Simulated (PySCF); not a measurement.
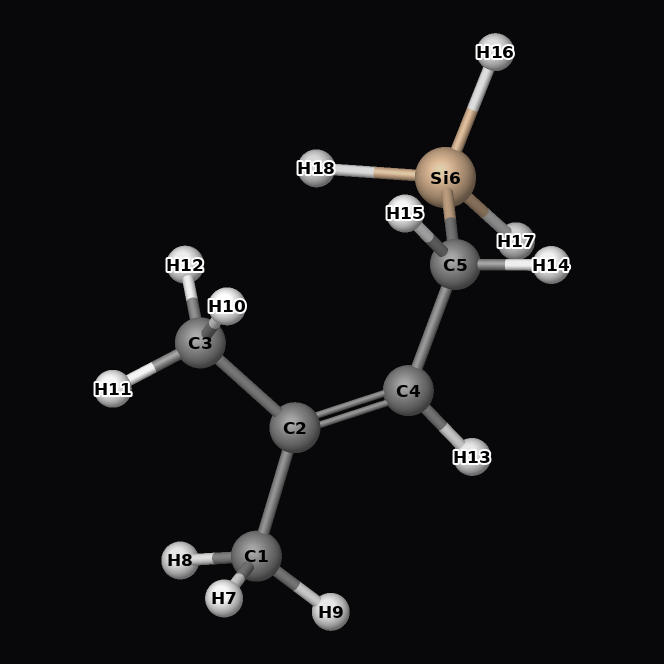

The geometry was computed by an optimisation with PBE0-D3(BJ)/def2-SVP. No frequency run is at hand to confirm it as a minimum. Properties computed with B3LYP/pcJ-1 indirect spin-spin coupling, non-relativistic, gas phase (PySCF 2.14.0). Isotopes: 13C, 1H, 29Si.

Give the spin–spin coupling constants of these pairs, with the number of bonds between them: C5/Si6, Si6/H18, Si6/H17, C4/Si6, Si6/H15, C2/Si6, Si6/H13.

```json
{"pair": "C5, Si6", "bonds apart": "1", "J (Hz)": "−47.8"}
{"pair": "Si6, H18", "bonds apart": "1", "J (Hz)": "−212.8"}
{"pair": "Si6, H17", "bonds apart": "1", "J (Hz)": "−211.4"}
{"pair": "C4, Si6", "bonds apart": "2", "J (Hz)": "7.1"}
{"pair": "Si6, H15", "bonds apart": "2", "J (Hz)": "8.5"}
{"pair": "C2, Si6", "bonds apart": "3", "J (Hz)": "−7.2"}
{"pair": "Si6, H13", "bonds apart": "3", "J (Hz)": "−2.8"}
```

Cost: the B3LYP/pcJ-1 indirect spin-spin coupling run behind this (18 atoms in its input) took 85 s of wall time on one thread (processor not recorded).
